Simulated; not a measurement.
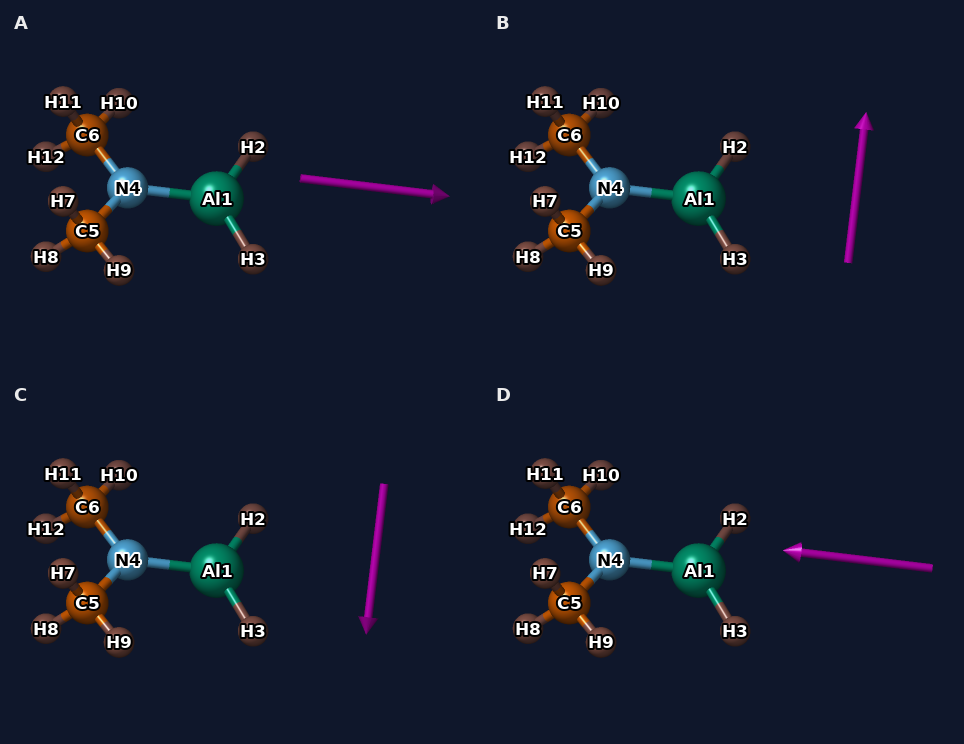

The same molecule four times, each with an arrow. The geometry was computed by an optimisation with PBE0-D4/def2-TZVP. Properties computed with RKS PBE0-D4/def2-TZVP.

Which arrow points along the dipole moment, from the negative to the positive end?

D. The dipole moment is 1.02 D; it points from the side of H2, H3 to the side of H7, H8, H11, H12 (the outermost atoms at the two ends).

Cost: the PBE0-D4/def2-TZVP vibrational analysis behind this (12 atoms in its input) took 90 s on 4 threads of Intel Xeon Platinum 8488C. The host was shared, and the program was a development build.
